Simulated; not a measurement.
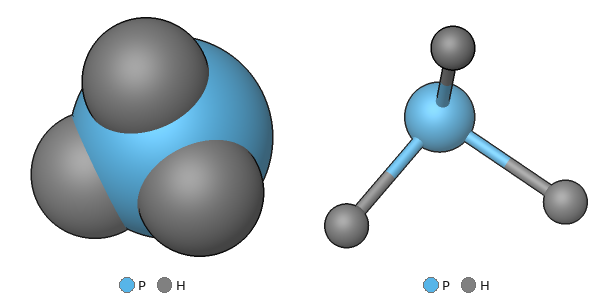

Both panels show the same species.

Computed geometry: PBE0-D4/def2-TZVP optimisation. No frequency run is at hand to confirm it as a minimum.

Count the atoms of each element.

Answer. PH₃, 4 atoms: 1 phosphorus and 3 hydrogen.

How many atoms are distinct by symmetry?

Answer. 2: 1 P, 3 H.

Give the symmetry (Schoenflies symbol).

Answer. C3v.

How many bonds of each kind are drawn?

Answer. 3 P–H. Sticks follow a distance rule.

Run time: the PBE0-D4/def2-TZVP relaxation behind this (4 atoms in its input) took 1.4 s (wall time) on 2 threads of Arm Neoverse V2. The host was shared, so the time is rough. The program was a development build.
